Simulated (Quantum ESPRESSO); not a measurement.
# Band gap under strain: W₂CO₂ MXene monolayer

Runs of a W₂CO₂ MXene monolayer, by PBE in Quantum ESPRESSO; each point is a run of its own. Spin–orbit coupling is left out.

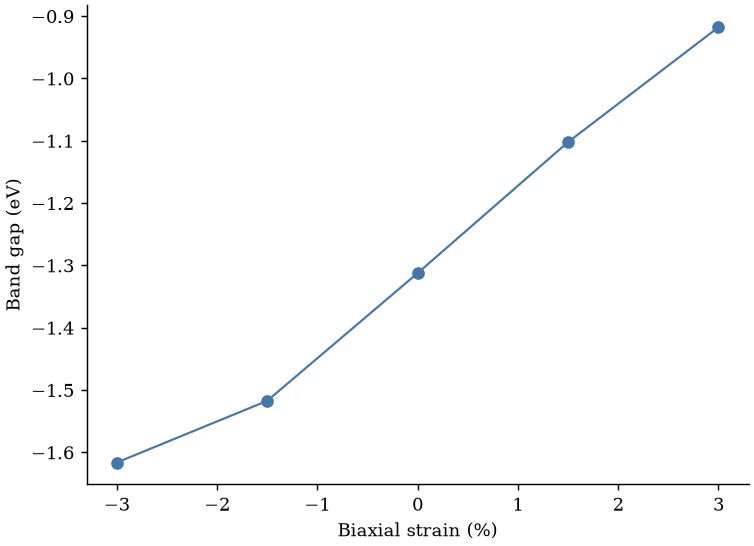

The gap is −1.31 eV in the starting cell, from which the strain counts, −1.62 eV at −3 % and −0.92 eV at +3 %. The gaps are taken between the mesh's k-points, so a finer mesh can make them a little smaller.

Unless a measurement is named, the values are calculated.

Run time: 4 min on 2 MPI ranks of Intel Xeon 6975P-C (Granite Rapids), shared host (Quantum ESPRESSO, whole script of 5 runs, PBE, W2CO2, k-mesh 12×12×1, cutoff 40 Ry).

[This study's Quantum ESPRESSO runs used version 7.5.]
